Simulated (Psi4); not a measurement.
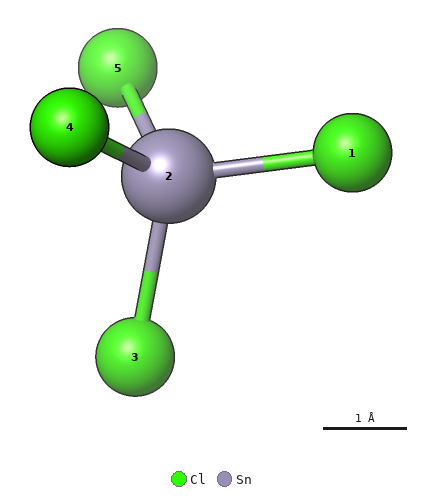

**Figure 1.** The input geometry (ball-and-stick view, seen at a tilt; atoms are numbered from 1 in the order of the input). Sticks mark near contacts. Bond lengths as drawn: Cl–Sn 2.29 Å.

**Run report: SnCl₄, optimise calculation**

SnCl₄, SMILES [Cl][Sn]([Cl])([Cl])[Cl], computed with PBE/def2-SVPD, RKS (Psi4 1.11).

The run did not end well. The geometry comes from this level: PBE0-D4/def2-TZVP.

Input (job.py):
```python
import psi4

psi4.set_memory('1600 MB')
psi4.set_num_threads(1)
psi4.core.set_output_file('run.log', False)

with open('cl4sn.xyz') as f:
    atoms = ''.join(f.readlines()[2:])
mol = psi4.geometry('0 1\n' + atoms + 'symmetry c1')

result, w = psi4.optimize('pbe/def2-SVPD', molecule=mol, return_wfn=True)
print(f'total energy {result:.8f} hartree = {result * 27.211386:.5f} eV')
print(mol.to_string(dtype='xyz', units='Angstrom'))
```

File cl4sn.xyz:
```
5
Cl4Sn
Cl    -1.096620    -0.161700     2.000940
Sn    -0.000010     0.000000    -0.000030
Cl     1.898840    -1.273760     0.066050
Cl    -1.361990    -0.748170    -1.678550
Cl     0.559780     2.183620    -0.388420
```

Machine: 1 thread of Intel Xeon (Granite Rapids), 64 GiB of memory available, shared host.

Launch command:
```bash
python job.py
```

Output:
```
gradient() will perform analytic gradient computation.

   => Loading Basis Set <=

    Name: DEF2-SVPD
    Role: ORBITAL
    Keyword: BASIS

    !!!  WARNING: ECP capability is in beta. Please check occupations closely.  !!!

         ---------------------------------------------------------
                                   SCF
                              RKS Reference
                        1 Threads,   1525 MiB Core
         ---------------------------------------------------------

  ==> Geometry <==

    Molecular point group: c1
    Full point group: C1

    Geometry (in Angstrom), charge = 0, multiplicity = 1:

       Center              X                  Y                   Z               Mass
    ------------   -----------------  -----------------  -----------------  -----------------
         CL          -1.096616730536    -0.161698653893     2.000951154499    34.968852682000
         SN          -0.000006730536     0.000001346107    -0.000018845501   119.902201630000
         CL           1.898843269464    -1.273758653893     0.066061154499    34.968852682000
         CL          -1.361986730536    -0.748168653893    -1.678538845501    34.968852682000
         CL           0.559783269464     2.183621346107    -0.388408845501    34.968852682000

  Running in c1 symmetry.

  Rotational constants: A =      0.03455  B =      0.03455  C =      0.03455 [cm^-1]
  Rotational constants: A =   1035.78294  B =   1035.77697  C =   1035.76596 [MHz]
  Nuclear repulsion =  591.733398551291884

  Charge       = 0
  Multiplicity = 1
  Electrons    = 90
  Nalpha       = 45
  Nbeta        = 45

  ==> Algorithm <==

  SCF Algorithm Type is DF.
  DIIS enabled.
  MOM disabled.
  Fractional occupation disabled.
  Guess Type is SAD.
  Energy threshold   = 1.00e-08
  Density threshold  = 1.00e-08
  Integral threshold = 1.00e-12

  ==> Primary Basis <==

  Basis Set: DEF2-SVPD
    Blend: DEF2-SVPD
    Number of shells: 56
    Number of basis functions: 140
    Number of Cartesian functions: 151
    Spherical Harmonics?: true
    Max angular momentum: 2

  Core potential: DEF2-SVPD
    Number of shells: 4
    Number of ECP primitives: 18
    Number of ECP core electrons: 28
    Max angular momentum: 3

  ==> DFT Potential <==

   => LibXC <=

    Version 7.1.2

   => Composite Functional: PBE <=

    PBE GGA Exchange-Correlation Functional

    Deriv               =              1
    GGA                 =           TRUE
    Meta                =          FALSE

    Exchange Hybrid     =          FALSE
    MP2 Hybrid          =          FALSE

   => Exchange Functionals <=

    1.0000     XC_GGA_X_PBE

   => Correlation Functionals <=

    1.0000     XC_GGA_C_PBE

   => LibXC Density Thresholds  <==

    XC_GGA_C_PBE:  1.00E-12
    XC_GGA_X_PBE:  1.00E-15

   => Molecular Quadrature <=

    Radial Scheme          =       TREUTLER
    Pruning Scheme         =           NONE
    Nuclear Scheme         =       TREUTLER

    Blocking Scheme        =         OCTREE
    BS radius alpha        =              1
    Pruning alpha          =              1
    Radial Points          =             75
    Spherical Points       =            302
    Total Points           =         108295
    Total Blocks           =            929
    Max Points             =            256
    Max Functions          =            129
    Weights Tolerance      =       1.00E-15

   => Loading Basis Set <=

    Name: (DEF2-SVPD AUX)
    Role: JKFIT
    Keyword: DF_BASIS_SCF

  ==> Integral Setup <==

  DFHelper Memory: AOs need 0.112 GiB; user supplied 0.798 GiB.
  SCF_SUBTYPE=INCORE selected. In-core MEM_DF algorithm will be used.
  Using in-core AOs.

  ==> MemDFJK: Density-Fitted J/K Matrices <==

    J tasked:                   Yes
    K tasked:                    No
    wK tasked:                   No
    Memory [MiB]:               816
    Algorithm:                 Core
    Schwarz Cutoff:           1E-12
    Mask sparsity (%):       3.3673
    Fitting Condition:        1E-10

   => Auxiliary Basis Set <=

  Basis Set: (DEF2-SVPD AUX)
    Blend: DEF2-UNIVERSAL-JKFIT
    Number of shells: 198
    Number of basis functions: 730
    Number of Cartesian functions: 929
    Spherical Harmonics?: true
    Max angular momentum: 5

  Cached 100.0% of DFT collocation blocks in 0.320 [GiB].

  Minimum eigenvalue in the overlap matrix is 1.5633541879E-03.
  Reciprocal condition number of the overlap matrix is 2.1964878898E-04.
    Using symmetric orthogonalization.

  ==> Pre-Iterations <==

  SCF Guess: Superposition of Atomic Densities via on-the-fly atomic UHF (no occupation information).

   -------------------------
    Irrep   Nso     Nmo
   -------------------------
     A        140     140
   -------------------------
    Total     140     140
   -------------------------

  ==> Iterations <==

                           Total Energy        Delta E     RMS |[F,P]|

   @DF-RKS iter SAD: -2053.24323749806535   -2.05324e+03   0.00000e+00
   @DF-RKS iter   1: -2053.89099858065219   -6.47761e-01   5.82575e-03 DIIS/ADIIS
   @DF-RKS iter   2: -2052.38785226477285    1.50315e+00   1.12132e-02 DIIS/ADIIS
   @DF-RKS iter   3: -2053.57020732946876   -1.18236e+00   5.90174e-03 DIIS/ADIIS
   @DF-RKS iter   4: -2053.78163351624926   -2.11426e-01   5.11869e-03 DIIS/ADIIS
   @DF-RKS iter   5: -2053.86746792714666   -8.58344e-02   4.75593e-03 DIIS/ADIIS
   @DF-RKS iter   6: -2053.86477890148353    2.68903e-03   4.35358e-03 DIIS/ADIIS
   @DF-RKS iter   7: -2054.18846259862676   -3.23684e-01   2.70560e-03 DIIS/ADIIS
   @DF-RKS iter   8: -2054.14090390858246    4.75587e-02   3.01998e-03 DIIS/ADIIS
   @DF-RKS iter   9: -2054.10288343055299    3.80205e-02   3.29009e-03 DIIS/ADIIS
[... 81 lines of further cycles ...]
   @DF-RKS iter  91: -2054.26766057759278    1.12244e-02   1.95164e-03 DIIS/ADIIS
   @DF-RKS iter  92: -2054.26092602724248    6.73455e-03   1.93189e-03 DIIS/ADIIS
   @DF-RKS iter  93: -2054.33325698410817   -7.23310e-02   7.18858e-04 DIIS/ADIIS
   @DF-RKS iter  94: -2054.29503664697222    3.82203e-02   1.51328e-03 DIIS/ADIIS
   @DF-RKS iter  95: -2054.27568295143919    1.93537e-02   1.79351e-03 DIIS/ADIIS
   @DF-RKS iter  96: -2054.27390501831314    1.77793e-03   1.80006e-03 DIIS/ADIIS
   @DF-RKS iter  97: -2054.32531025502703   -5.14052e-02   9.45336e-04 DIIS/ADIIS
   @DF-RKS iter  98: -2054.27195179335376    5.33585e-02   1.87038e-03 DIIS/ADIIS
   @DF-RKS iter  99: -2054.27289261944952   -9.40826e-04   1.79159e-03 DIIS/ADIIS
   @DF-RKS iter 100: -2054.33256895371142   -5.96763e-02   7.10648e-04 DIIS/ADIIS

PsiException: Could not converge SCF iterations in 100 iterations.

  Failed to converge.
```

Standard output:
```
Some dependencies such as QCElemental have not yet finished migration to pydantic v2. If issues are encountered please downgrade pydantic or upgrade QCElemental as appropriate
psi4.driver.p4util.exceptions.SCFConvergenceError: Could not converge SCF iterations in 100 iterations.
```

Outcome:

| quantity | value |
| --- | --- |
| outcome | not converged |
| wall time | 31 s |
| peak memory | 0.68 GiB |

The run did not converge: “psi4.driver.p4util.exceptions.SCFConvergenceError: Could not converge SCF iterations in 100 iterations.” Its last values are not results.
